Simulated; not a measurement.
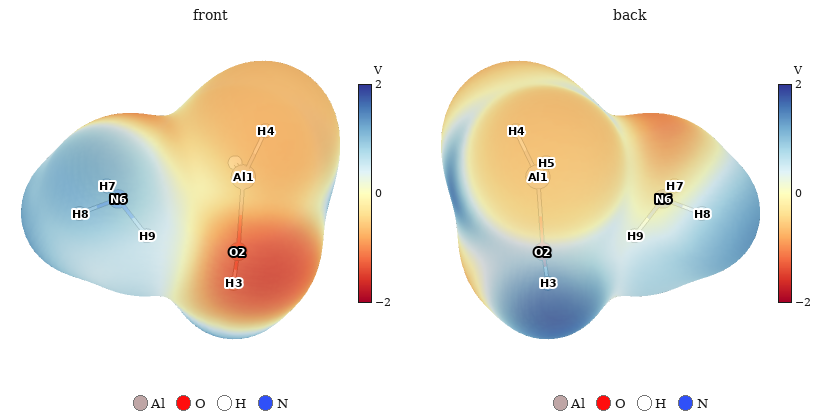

The picture shows: AlH₃O···NH₃. The molecular electrostatic potential painted on the density surface at 0.001 e/bohr³, seen from the front and from behind; the colour scale runs from red (negative) to blue (positive).

Not at a stationary point (largest force 0.9 eV/Å).

Level of theory: RKS PBE-D4/def2-SVP.

```yaml
atoms:
  - { symbol: Al, position_ang: [-0.0148, -0.4138, 0.0000] }
  - { symbol: O, position_ang: [-0.2136, -0.3429, 1.7537] }
  - { symbol: H, position_ang: [-1.0985, -0.4692, 2.1357] }
  - { symbol: H, position_ang: [1.4948, -0.5214, -0.4920] }
  - { symbol: H, position_ang: [-1.3135, -0.5722, -0.9220] }
  - { symbol: N, position_ang: [0.1447, 2.5338, 0.9434] }
  - { symbol: H, position_ang: [1.0376, 3.0333, 1.0621] }
  - { symbol: H, position_ang: [-0.6099, 3.2255, 1.0535] }
  - { symbol: H, position_ang: [0.0706, 1.8526, 1.7349] }
```

Which sites attract a positive test charge, and which a negative one?

A positive charge is drawn to the negative regions and a negative charge to the positive ones. The most negative region (about −1.4 V) lies over O2, the most positive (about +1.6 V) over H3. O2 is a likely acceptor of a hydrogen bond.

Time and hardware: the PBE-D4/def2-SVP relaxation behind this (9 atoms in its input) took 31 s of wall time on one thread of Arm Neoverse V2, with a peak memory of 0.13 GiB. Launch command: `dft run input.yaml --threads 1 --pin off --max-ram 2048MiB --backend cpu --events-out ev --progress --plain --runs-dir out`. The host was shared, and the program was a development build.
